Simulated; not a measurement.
**Run report: CH$_{8}$AlFO$_{2}$, molecular dynamics (part 1 of 5)**

- system: CH$_{8}$AlFO$_{2}$
- method: RKS BLYP/def2-SVP

It belongs to a series of runs on one base structure; here: dynamics from the highest image of the converged band. Figures and captions count atoms from 1; the log counts them from 0 in places.

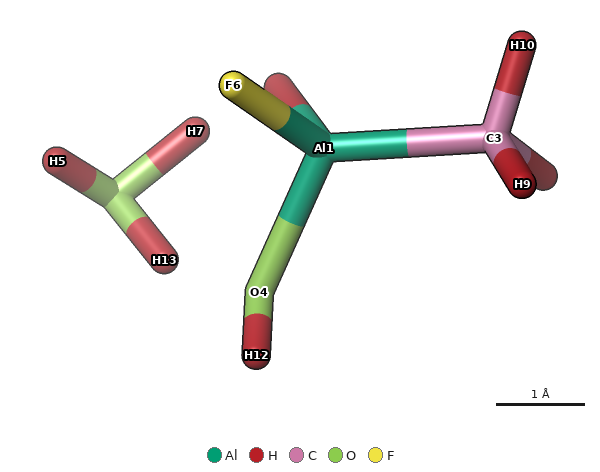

*The input geometry (stick view, seen at a tilt; atoms are numbered from 1 in the order of the input). Sticks mark near contacts.*

Bond lengths as drawn: Al–C 1.96 Å, Al–F 1.71 Å, Al–H 1.74 Å, Al–O 1.84 Å, C–H 1.11 Å and H–O 0.97 to 1.19 Å.

Results in brief:

| quantity | value |
| --- | --- |
| outcome | finished |
| mean temperature over the second half | 263 K |
| trajectory | 200 steps, 100 fs |
| ensemble | nve |
| temperature in the input | 300.0 K |
| time step | 0.5 fs |
| potential energy (last step) | −14567.9379 eV |
| mean-field energy (last step) | −14567.9379 eV |
| largest force (length of the vector) (last step) | 1.300 eV/Å |
| hardware | 2 threads of Intel Xeon (Sapphire Rapids), 16 GiB of memory available, shared host |
| wall time | 5.2 min (CPU time 10 min) |
| peak memory | 0.16 GiB |

So short a trajectory is not equilibrated.

The input:
```yaml
crystal:
  periodic: [false, false, false]
  atoms:
    - { symbol: Al, position_ang: [-0.432715, -0.258826, 0.183921] }
    - { symbol: H, position_ang: [1.187733, -0.79775, 0.509498] }
    - { symbol: C, position_ang: [-1.435154, -1.52228, -0.92994] }
    - { symbol: O, position_ang: [0.141159, 1.315612, -0.575854] }
    - { symbol: H, position_ang: [1.84546, 1.516813, 1.711504] }
    - { symbol: F, position_ang: [-1.045551, 0.155881, 1.722874] }
    - { symbol: H, position_ang: [1.738895, 0.123669, 0.725612] }
    - { symbol: O, position_ang: [2.128488, 1.248634, 0.809948] }
    - { symbol: H, position_ang: [-2.433595, -1.120193, -1.207627] }
    - { symbol: H, position_ang: [-1.610186, -2.475002, -0.386321] }
    - { symbol: H, position_ang: [-0.90364, -1.77066, -1.872662] }
    - { symbol: H, position_ang: [-0.472665, 2.025134, -0.835836] }
    - { symbol: H, position_ang: [1.291671, 1.558969, 0.144784] }
basis:
  gaussian: { orbitals: def2-SVP }
hamiltonian:
  xc: blyp
md:
  timestep: 0.5
  n_steps: 200
  ensemble: nve
  temperature: 300.0
  initial_velocities: maxwell_boltzmann
  seed: 8134
```

Launch command:
```bash
dft run input.yaml --threads 2 --pin off --max-ram 3072MiB --backend cpu --events-out ev --progress --plain --runs-dir out
```

Output:
```
Engine: dft, x86_64-unknown-linux-gnu
Functional definition: BLYP
  parameter beta = 0.0042
  parameter a = 0.04918
  parameter b = 0.132
  parameter c = 0.2533
  parameter d = 0.349
  exchange = b88_x(beta = beta)
  correlation = lyp_c(a = a, b = b, c = c, d = d)
1249 factors; their error is unknown
mean field evaluation 1: about -14550.4291 eV, gradient 9.5e1 eV
mean field evaluation 2: about -14509.4022 eV, gradient 1.7e2 eV
mean field evaluation 4: about -14567.7825 eV, gradient 1.2e1 eV
mean field evaluation 8: about -14568.1196 eV, gradient 1.4e-1 eV
mean field evaluation 16: about -14568.0675 eV, gradient 1.4e-4 eV
mean field -14568.06745095 eV, -535.3666042315 hartree, gradient 5.6e-5 eV, S^2 0.000000; 0 other end points of the search recorded, 0 dependent functions left out
the calculation of the forces begins
reference -14568.06780422 eV, -535.3666172142 hartree; 26, 26 occupied and 88, 88 virtual orbitals, 1249 factors
md step     0: t =     0.00 fs  T =   300.0 K  F+E_penalty+E_count = -14568.06745095 eV  E_kin = 0.426558 eV  conserved = -14567.64089295 eV  (28 SCF iters)
these checks for a lower state are left out or cut short: starts, cluster_reference, orbital_swaps, neighbouring_geometries, increment
1249 factors; their error is unknown
mean field -14568.06327732 eV, -535.3664508537 hartree, gradient 1.1e-5 eV, S^2 0.000000; 0 other end points of the search recorded, 0 dependent functions left out
the calculation of the forces begins
reference -14568.06363029 eV, -535.3664638250 hartree; 26, 26 occupied and 88, 88 virtual orbitals, 1249 factors
md step     1: t =     0.50 fs  T =   297.1 K  F+E_penalty+E_count = -14568.06327732 eV  E_kin = 0.422466 eV  conserved = -14567.64081113 eV  (32 SCF iters)
[... from here on the SCF iterations and repeated set-up lines of each step are left out, up to the last step ...]
md step     2: t =     1.00 fs  T =   288.1 K  F+E_penalty+E_count = -14568.05024360 eV  E_kin = 0.409629 eV  conserved = -14567.64061472 eV  (31 SCF iters)
md step     3: t =     1.50 fs  T =   275.0 K  F+E_penalty+E_count = -14568.03133457 eV  E_kin = 0.390964 eV  conserved = -14567.64037086 eV  (32 SCF iters)
md step     4: t =     2.00 fs  T =   260.3 K  F+E_penalty+E_count = -14568.01027907 eV  E_kin = 0.370114 eV  conserved = -14567.64016539 eV  (32 SCF iters)
md step     5: t =     2.50 fs  T =   246.3 K  F+E_penalty+E_count = -14567.99023507 eV  E_kin = 0.350171 eV  conserved = -14567.64006420 eV  (31 SCF iters)
md step     6: t =     3.00 fs  T =   234.0 K  F+E_penalty+E_count = -14567.97278399 eV  E_kin = 0.332702 eV  conserved = -14567.64008187 eV  (32 SCF iters)
md step     7: t =     3.50 fs  T =   223.3 K  F+E_penalty+E_count = -14567.95769976 eV  E_kin = 0.317521 eV  conserved = -14567.64017896 eV  (31 SCF iters)
md step     8: t =     4.00 fs  T =   213.3 K  F+E_penalty+E_count = -14567.94353536 eV  E_kin = 0.303248 eV  conserved = -14567.64028761 eV  (32 SCF iters)
md step     9: t =     4.50 fs  T =   202.8 K  F+E_penalty+E_count = -14567.92864955 eV  E_kin = 0.288303 eV  conserved = -14567.64034697 eV  (31 SCF iters)
md step    10: t =     5.00 fs  T =   191.2 K  F+E_penalty+E_count = -14567.91214402 eV  E_kin = 0.271817 eV  conserved = -14567.64032742 eV  (32 SCF iters)
md step    11: t =     5.50 fs  T =   178.7 K  F+E_penalty+E_count = -14567.89433239 eV  E_kin = 0.254097 eV  conserved = -14567.64023494 eV  (32 SCF iters)
md step    12: t =     6.00 fs  T =   166.4 K  F+E_penalty+E_count = -14567.87665250 eV  E_kin = 0.236550 eV  conserved = -14567.64010280 eV  (32 SCF iters)
md step    13: t =     6.50 fs  T =   155.6 K  F+E_penalty+E_count = -14567.86115958 eV  E_kin = 0.221185 eV  conserved = -14567.63997441 eV  (32 SCF iters)
md step    14: t =     7.00 fs  T =   147.7 K  F+E_penalty+E_count = -14567.84985061 eV  E_kin = 0.209962 eV  conserved = -14567.63988827 eV  (32 SCF iters)
md step    15: t =     7.50 fs  T =   143.6 K  F+E_penalty+E_count = -14567.84405874 eV  E_kin = 0.204191 eV  conserved = -14567.63986820 eV  (32 SCF iters)
md step    16: t =     8.00 fs  T =   143.6 K  F+E_penalty+E_count = -14567.84408738 eV  E_kin = 0.204171 eV  conserved = -14567.63991609 eV  (32 SCF iters)
md step    17: t =     8.50 fs  T =   147.1 K  F+E_penalty+E_count = -14567.84917568 eV  E_kin = 0.209161 eV  conserved = -14567.64001507 eV  (28 SCF iters)
md step    18: t =     9.00 fs  T =   153.1 K  F+E_penalty+E_count = -14567.85776778 eV  E_kin = 0.217631 eV  conserved = -14567.64013634 eV  (32 SCF iters)
md step    19: t =     9.50 fs  T =   160.2 K  F+E_penalty+E_count = -14567.86796445 eV  E_kin = 0.227713 eV  conserved = -14567.64025180 eV  (31 SCF iters)
md step    20: t =    10.00 fs  T =   167.1 K  F+E_penalty+E_count = -14567.87796576 eV  E_kin = 0.237622 eV  conserved = -14567.64034407 eV  (32 SCF iters)
md step    21: t =    10.50 fs  T =   173.0 K  F+E_penalty+E_count = -14567.88635103 eV  E_kin = 0.245943 eV  conserved = -14567.64040777 eV  (32 SCF iters)
md step    22: t =    11.00 fs  T =   177.0 K  F+E_penalty+E_count = -14567.89217795 eV  E_kin = 0.251737 eV  conserved = -14567.64044079 eV  (32 SCF iters)
md step    23: t =    11.50 fs  T =   179.1 K  F+E_penalty+E_count = -14567.89502435 eV  E_kin = 0.254589 eV  conserved = -14567.64043555 eV  (31 SCF iters)
md step    24: t =    12.00 fs  T =   179.1 K  F+E_penalty+E_count = -14567.89509466 eV  E_kin = 0.254712 eV  conserved = -14567.64038238 eV  (32 SCF iters)
md step    25: t =    12.50 fs  T =   178.0 K  F+E_penalty+E_count = -14567.89334374 eV  E_kin = 0.253060 eV  conserved = -14567.64028347 eV  (32 SCF iters)
md step    26: t =    13.00 fs  T =   176.7 K  F+E_penalty+E_count = -14567.89141178 eV  E_kin = 0.251246 eV  conserved = -14567.64016557 eV  (32 SCF iters)
md step    27: t =    13.50 fs  T =   176.6 K  F+E_penalty+E_count = -14567.89120393 eV  E_kin = 0.251130 eV  conserved = -14567.64007382 eV  (31 SCF iters)
md step    28: t =    14.00 fs  T =   178.8 K  F+E_penalty+E_count = -14567.89420807 eV  E_kin = 0.254160 eV  conserved = -14567.64004855 eV  (31 SCF iters)
md step    29: t =    14.50 fs  T =   183.4 K  F+E_penalty+E_count = -14567.90088667 eV  E_kin = 0.260784 eV  conserved = -14567.64010238 eV  (32 SCF iters)
md step    30: t =    15.00 fs  T =   190.1 K  F+E_penalty+E_count = -14567.91048437 eV  E_kin = 0.270272 eV  conserved = -14567.64021203 eV  (32 SCF iters)
md step    31: t =    15.50 fs  T =   197.7 K  F+E_penalty+E_count = -14567.92136656 eV  E_kin = 0.281034 eV  conserved = -14567.64033255 eV  (32 SCF iters)
md step    32: t =    16.00 fs  T =   204.9 K  F+E_penalty+E_count = -14567.93170568 eV  E_kin = 0.291288 eV  conserved = -14567.64041727 eV  (32 SCF iters)
md step    33: t =    16.50 fs  T =   210.8 K  F+E_penalty+E_count = -14567.94019874 eV  E_kin = 0.299762 eV  conserved = -14567.64043695 eV  (29 SCF iters)
md step    34: t =    17.00 fs  T =   215.3 K  F+E_penalty+E_count = -14567.94653379 eV  E_kin = 0.306147 eV  conserved = -14567.64038646 eV  (31 SCF iters)
md step    35: t =    17.50 fs  T =   218.9 K  F+E_penalty+E_count = -14567.95148548 eV  E_kin = 0.311203 eV  conserved = -14567.64028269 eV  (29 SCF iters)
md step    36: t =    18.00 fs  T =   222.6 K  F+E_penalty+E_count = -14567.95666149 eV  E_kin = 0.316504 eV  conserved = -14567.64015794 eV  (30 SCF iters)
md step    37: t =    18.50 fs  T =   227.8 K  F+E_penalty+E_count = -14567.96399708 eV  E_kin = 0.323945 eV  conserved = -14567.64005253 eV  (30 SCF iters)
md step    38: t =    19.00 fs  T =   235.7 K  F+E_penalty+E_count = -14567.97511517 eV  E_kin = 0.335109 eV  conserved = -14567.64000665 eV  (31 SCF iters)
md step    39: t =    19.50 fs  T =   246.6 K  F+E_penalty+E_count = -14567.99069231 eV  E_kin = 0.350644 eV  conserved = -14567.64004851 eV  (29 SCF iters)
md step    40: t =    20.00 fs  T =   260.1 K  F+E_penalty+E_count = -14568.01002377 eV  E_kin = 0.369843 eV  conserved = -14567.64018051 eV  (30 SCF iters)
md step    41: t =    20.50 fs  T =   274.7 K  F+E_penalty+E_count = -14568.03100063 eV  E_kin = 0.390629 eV  conserved = -14567.64037156 eV  (29 SCF iters)
md step    42: t =    21.00 fs  T =   288.4 K  F+E_penalty+E_count = -14568.05060561 eV  E_kin = 0.410041 eV  conserved = -14567.64056496 eV  (30 SCF iters)
md step    43: t =    21.50 fs  T =   299.0 K  F+E_penalty+E_count = -14568.06580663 eV  E_kin = 0.425109 eV  conserved = -14567.64069799 eV  (30 SCF iters)
md step    44: t =    22.00 fs  T =   305.1 K  F+E_penalty+E_count = -14568.07453306 eV  E_kin = 0.433807 eV  conserved = -14567.64072615 eV  (30 SCF iters)
md step    45: t =    22.50 fs  T =   306.5 K  F+E_penalty+E_count = -14568.07637031 eV  E_kin = 0.435732 eV  conserved = -14567.64063839 eV  (29 SCF iters)
md step    46: t =    23.00 fs  T =   304.0 K  F+E_penalty+E_count = -14568.07272682 eV  E_kin = 0.432265 eV  conserved = -14567.64046144 eV  (29 SCF iters)
md step    47: t =    23.50 fs  T =   299.7 K  F+E_penalty+E_count = -14568.06639965 eV  E_kin = 0.426145 eV  conserved = -14567.64025507 eV  (30 SCF iters)
md step    48: t =    24.00 fs  T =   295.8 K  F+E_penalty+E_count = -14568.06063157 eV  E_kin = 0.420536 eV  conserved = -14567.64009586 eV  (30 SCF iters)
md step    49: t =    24.50 fs  T =   293.9 K  F+E_penalty+E_count = -14568.05792115 eV  E_kin = 0.417870 eV  conserved = -14567.64005123 eV  (29 SCF iters)
md step    50: t =    25.00 fs  T =   294.6 K  F+E_penalty+E_count = -14568.05899259 eV  E_kin = 0.418843 eV  conserved = -14567.64014945 eV  (30 SCF iters)
md step    51: t =    25.50 fs  T =   296.8 K  F+E_penalty+E_count = -14568.06238488 eV  E_kin = 0.422027 eV  conserved = -14567.64035825 eV  (30 SCF iters)
md step    52: t =    26.00 fs  T =   298.5 K  F+E_penalty+E_count = -14568.06497636 eV  E_kin = 0.424389 eV  conserved = -14567.64058706 eV  (29 SCF iters)
md step    53: t =    26.50 fs  T =   297.3 K  F+E_penalty+E_count = -14568.06338684 eV  E_kin = 0.422666 eV  conserved = -14567.64072087 eV  (30 SCF iters)
md step    54: t =    27.00 fs  T =   291.9 K  F+E_penalty+E_count = -14568.05571079 eV  E_kin = 0.415029 eV  conserved = -14567.64068138 eV  (31 SCF iters)
md step    55: t =    27.50 fs  T =   282.9 K  F+E_penalty+E_count = -14568.04266934 eV  E_kin = 0.402189 eV  conserved = -14567.64048025 eV  (30 SCF iters)
md step    56: t =    28.00 fs  T =   272.3 K  F+E_penalty+E_count = -14568.02739606 eV  E_kin = 0.387172 eV  conserved = -14567.64022394 eV  (31 SCF iters)
md step    57: t =    28.50 fs  T =   262.9 K  F+E_penalty+E_count = -14568.01383100 eV  E_kin = 0.373784 eV  conserved = -14567.64004689 eV  (30 SCF iters)
md step    58: t =    29.00 fs  T =   256.5 K  F+E_penalty+E_count = -14568.00471849 eV  E_kin = 0.364700 eV  conserved = -14567.64001881 eV  (30 SCF iters)
md step    59: t =    29.50 fs  T =   253.5 K  F+E_penalty+E_count = -14568.00054758 eV  E_kin = 0.360439 eV  conserved = -14567.64010871 eV  (30 SCF iters)
md step    60: t =    30.00 fs  T =   253.0 K  F+E_penalty+E_count = -14567.99997496 eV  E_kin = 0.359745 eV  conserved = -14567.64022996 eV  (30 SCF iters)
md step    61: t =    30.50 fs  T =   253.8 K  F+E_penalty+E_count = -14568.00110835 eV  E_kin = 0.360798 eV  conserved = -14567.64031032 eV  (31 SCF iters)
md step    62: t =    31.00 fs  T =   254.8 K  F+E_penalty+E_count = -14568.00262574 eV  E_kin = 0.362299 eV  conserved = -14567.64032676 eV  (30 SCF iters)
md step    63: t =    31.50 fs  T =   255.9 K  F+E_penalty+E_count = -14568.00417850 eV  E_kin = 0.363882 eV  conserved = -14567.64029686 eV  (30 SCF iters)
md step    64: t =    32.00 fs  T =   257.3 K  F+E_penalty+E_count = -14568.00616115 eV  E_kin = 0.365907 eV  conserved = -14567.64025410 eV  (30 SCF iters)
md step    65: t =    32.50 fs  T =   259.5 K  F+E_penalty+E_count = -14568.00920493 eV  E_kin = 0.368976 eV  conserved = -14567.64022921 eV  (30 SCF iters)
md step    66: t =    33.00 fs  T =   262.7 K  F+E_penalty+E_count = -14568.01369335 eV  E_kin = 0.373452 eV  conserved = -14567.64024095 eV  (29 SCF iters)
md step    67: t =    33.50 fs  T =   266.7 K  F+E_penalty+E_count = -14568.01944868 eV  E_kin = 0.379153 eV  conserved = -14567.64029604 eV  (29 SCF iters)
md step    68: t =    34.00 fs  T =   270.9 K  F+E_penalty+E_count = -14568.02562935 eV  E_kin = 0.385243 eV  conserved = -14567.64038626 eV  (29 SCF iters)
md step    69: t =    34.50 fs  T =   274.6 K  F+E_penalty+E_count = -14568.03087700 eV  E_kin = 0.390392 eV  conserved = -14567.64048481 eV  (31 SCF iters)
md step    70: t =    35.00 fs  T =   276.6 K  F+E_penalty+E_count = -14568.03377165 eV  E_kin = 0.393229 eV  conserved = -14567.64054242 eV  (31 SCF iters)
md step    71: t =    35.50 fs  T =   276.5 K  F+E_penalty+E_count = -14568.03361568 eV  E_kin = 0.393116 eV  conserved = -14567.64049930 eV  (31 SCF iters)
md step    72: t =    36.00 fs  T =   275.0 K  F+E_penalty+E_count = -14568.03131495 eV  E_kin = 0.390987 eV  conserved = -14567.64032776 eV  (30 SCF iters)
md step    73: t =    36.50 fs  T =   274.0 K  F+E_penalty+E_count = -14568.02969395 eV  E_kin = 0.389604 eV  conserved = -14567.64009026 eV  (30 SCF iters)
md step    74: t =    37.00 fs  T =   276.0 K  F+E_penalty+E_count = -14568.03243867 eV  E_kin = 0.392495 eV  conserved = -14567.63994333 eV  (30 SCF iters)
md step    75: t =    37.50 fs  T =   282.5 K  F+E_penalty+E_count = -14568.04171688 eV  E_kin = 0.401686 eV  conserved = -14567.64003127 eV  (29 SCF iters)
md step    76: t =    38.00 fs  T =   292.4 K  F+E_penalty+E_count = -14568.05608870 eV  E_kin = 0.415747 eV  conserved = -14567.64034137 eV  (30 SCF iters)
md step    77: t =    38.50 fs  T =   302.5 K  F+E_penalty+E_count = -14568.07073888 eV  E_kin = 0.430046 eV  conserved = -14567.64069321 eV  (30 SCF iters)
md step    78: t =    39.00 fs  T =   309.0 K  F+E_penalty+E_count = -14568.08017229 eV  E_kin = 0.439290 eV  conserved = -14567.64088198 eV  (31 SCF iters)
md step    79: t =    39.50 fs  T =   309.8 K  F+E_penalty+E_count = -14568.08132332 eV  E_kin = 0.440504 eV  conserved = -14567.64081908 eV  (31 SCF iters)
md step    80: t =    40.00 fs  T =   305.5 K  F+E_penalty+E_count = -14568.07499780 eV  E_kin = 0.434445 eV  conserved = -14567.64055306 eV  (32 SCF iters)
md step    81: t =    40.50 fs  T =   298.9 K  F+E_penalty+E_count = -14568.06522072 eV  E_kin = 0.425013 eV  conserved = -14567.64020762 eV  (32 SCF iters)
md step    82: t =    41.00 fs  T =   293.6 K  F+E_penalty+E_count = -14568.05735381 eV  E_kin = 0.417442 eV  conserved = -14567.63991209 eV  (30 SCF iters)
md step    83: t =    41.50 fs  T =   292.8 K  F+E_penalty+E_count = -14568.05604303 eV  E_kin = 0.416281 eV  conserved = -14567.63976248 eV  (30 SCF iters)
md step    84: t =    42.00 fs  T =   298.1 K  F+E_penalty+E_count = -14568.06366191 eV  E_kin = 0.423857 eV  conserved = -14567.63980500 eV  (31 SCF iters)
md step    85: t =    42.50 fs  T =   309.1 K  F+E_penalty+E_count = -14568.07954661 eV  E_kin = 0.439515 eV  conserved = -14567.64003178 eV  (30 SCF iters)
md step    86: t =    43.00 fs  T =   323.3 K  F+E_penalty+E_count = -14568.10013350 eV  E_kin = 0.459758 eV  conserved = -14567.64037578 eV  (30 SCF iters)
md step    87: t =    43.50 fs  T =   337.1 K  F+E_penalty+E_count = -14568.12006289 eV  E_kin = 0.479351 eV  conserved = -14567.64071219 eV  (31 SCF iters)
md step    88: t =    44.00 fs  T =   346.9 K  F+E_penalty+E_count = -14568.13417787 eV  E_kin = 0.493293 eV  conserved = -14567.64088513 eV  (30 SCF iters)
md step    89: t =    44.50 fs  T =   351.0 K  F+E_penalty+E_count = -14568.13991844 eV  E_kin = 0.499134 eV  conserved = -14567.64078458 eV  (31 SCF iters)
md step    90: t =    45.00 fs  T =   350.6 K  F+E_penalty+E_count = -14568.13890295 eV  E_kin = 0.498454 eV  conserved = -14567.64044862 eV  (32 SCF iters)
md step    91: t =    45.50 fs  T =   348.9 K  F+E_penalty+E_count = -14568.13622511 eV  E_kin = 0.496135 eV  conserved = -14567.64009036 eV  (32 SCF iters)
md step    92: t =    46.00 fs  T =   349.7 K  F+E_penalty+E_count = -14568.13723379 eV  E_kin = 0.497283 eV  conserved = -14567.63995125 eV  (31 SCF iters)
md step    93: t =    46.50 fs  T =   354.4 K  F+E_penalty+E_count = -14568.14397126 eV  E_kin = 0.503875 eV  conserved = -14567.64009671 eV  (30 SCF iters)
md step    94: t =    47.00 fs  T =   361.4 K  F+E_penalty+E_count = -14568.15418594 eV  E_kin = 0.513801 eV  conserved = -14567.64038538 eV  (30 SCF iters)
md step    95: t =    47.50 fs  T =   367.7 K  F+E_penalty+E_count = -14568.16338850 eV  E_kin = 0.522761 eV  conserved = -14567.64062774 eV  (31 SCF iters)
md step    96: t =    48.00 fs  T =   370.6 K  F+E_penalty+E_count = -14568.16771767 eV  E_kin = 0.526989 eV  conserved = -14567.64072824 eV  (31 SCF iters)
md step    97: t =    48.50 fs  T =   369.1 K  F+E_penalty+E_count = -14568.16551754 eV  E_kin = 0.524827 eV  conserved = -14567.64069078 eV  (30 SCF iters)
md step    98: t =    49.00 fs  T =   363.5 K  F+E_penalty+E_count = -14568.15737673 eV  E_kin = 0.516813 eV  conserved = -14567.64056409 eV  (31 SCF iters)
md step    99: t =    49.50 fs  T =   355.1 K  F+E_penalty+E_count = -14568.14537485 eV  E_kin = 0.504969 eV  conserved = -14567.64040554 eV  (30 SCF iters)
md step   100: t =    50.00 fs  T =   345.9 K  F+E_penalty+E_count = -14568.13212380 eV  E_kin = 0.491851 eV  conserved = -14567.64027237 eV  (32 SCF iters)
md step   101: t =    50.50 fs  T =   337.3 K  F+E_penalty+E_count = -14568.11981486 eV  E_kin = 0.479600 eV  conserved = -14567.64021527 eV  (32 SCF iters)
md step   102: t =    51.00 fs  T =   330.0 K  F+E_penalty+E_count = -14568.10942182 eV  E_kin = 0.469163 eV  conserved = -14567.64025849 eV  (31 SCF iters)
md step   103: t =    51.50 fs  T =   323.5 K  F+E_penalty+E_count = -14568.10037275 eV  E_kin = 0.460001 eV  conserved = -14567.64037205 eV  (30 SCF iters)
md step   104: t =    52.00 fs  T =   316.9 K  F+E_penalty+E_count = -14568.09107950 eV  E_kin = 0.450617 eV  conserved = -14567.64046284 eV  (32 SCF iters)
md step   105: t =    52.50 fs  T =   309.4 K  F+E_penalty+E_count = -14568.08039429 eV  E_kin = 0.439977 eV  conserved = -14567.64041768 eV  (32 SCF iters)
md step   106: t =    53.00 fs  T =   301.7 K  F+E_penalty+E_count = -14568.06924656 eV  E_kin = 0.429037 eV  conserved = -14567.64020932 eV  (31 SCF iters)
```
